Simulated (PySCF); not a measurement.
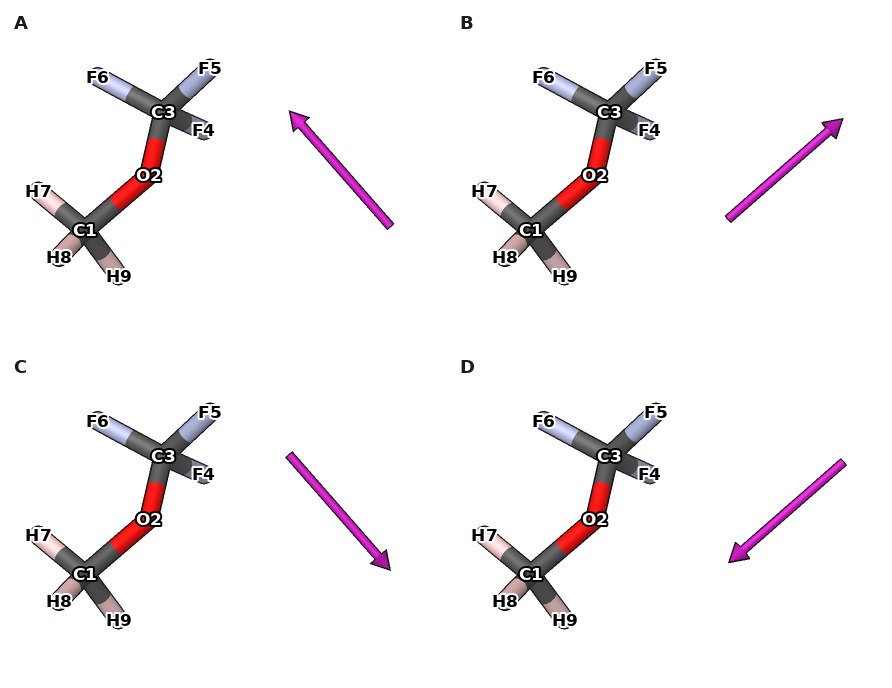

The same molecule four times, each with an arrow. Geometry: a distorted geometry made from a computed GFN2-xTB structure, not a minimum. Level of theory: CAM-B3LYP/def2-SVPD, gas phase (PySCF 2.14.0).

### Which arrow points along the dipole moment, from the negative to the positive end?

D. The dipole moment is 2.90 D; it points from the side of F5 to the side of H8 (the outermost atoms at the two ends).

Time and hardware: the TDDFT CAM-B3LYP/def2-SVPD run behind this (9 atoms in its input) took 13 s on one thread (processor not recorded).
